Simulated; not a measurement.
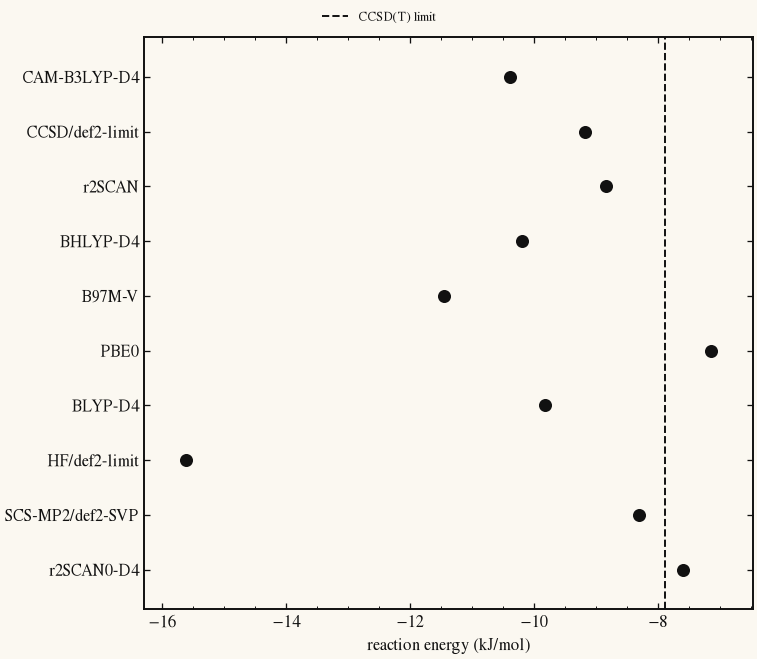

Electronic reaction energy of BSiH₃O₂ (OB1O[SiH2]1) + HF (F) → BSiH₂OF (FB1O[SiH2]1) + H₂O (O) (SMILES in brackets) at several levels (functionals in def2-TZVPP unless a basis is named), isolated molecules at PBE0-D4 triple-zeta geometries, minima by their frequencies, no zero-point or thermal terms. The line is frozen-core CCSD(T) at the basis limit (MP2 extrapolated from triple and quadruple zeta, plus CCSD(T) less MP2 in a smaller set). No dispersion term is added to r2SCAN and PBE0. The distance of SCS-MP2/def2-SVP to the limit includes basis error.

Q: What do zero-point energy and temperature add?

A: Zero-point change −0.5 kJ/mol; at 298.15 K and 1 bar the CCSD(T) limit plus thermal terms gives an enthalpy of reaction of −7.9 and a free energy of −11.4 kJ/mol (harmonic PBE0-D4 modes, ideal gas).

Q: Give the values.

A:
| level | kJ/mol | less CCSD(T) limit |
| --- | --- | --- |
| CAM-B3LYP-D4 | −10.4 | −2.5 |
| CCSD/def2-limit | −9.2 | −1.3 |
| r2SCAN | −8.8 | −1.0 |
| BHLYP-D4 | −10.2 | −2.3 |
| B97M-V | −11.5 | −3.6 |
| PBE0 | −7.1 | 0.7 |
| BLYP-D4 | −9.8 | −1.9 |
| HF/def2-limit | −15.6 | −7.7 |
| SCS-MP2/def2-SVP | −8.3 | −0.4 |
| r2SCAN0-D4 | −7.6 | 0.3 |
| CCSD(T) limit | −7.9 | 0.0 |
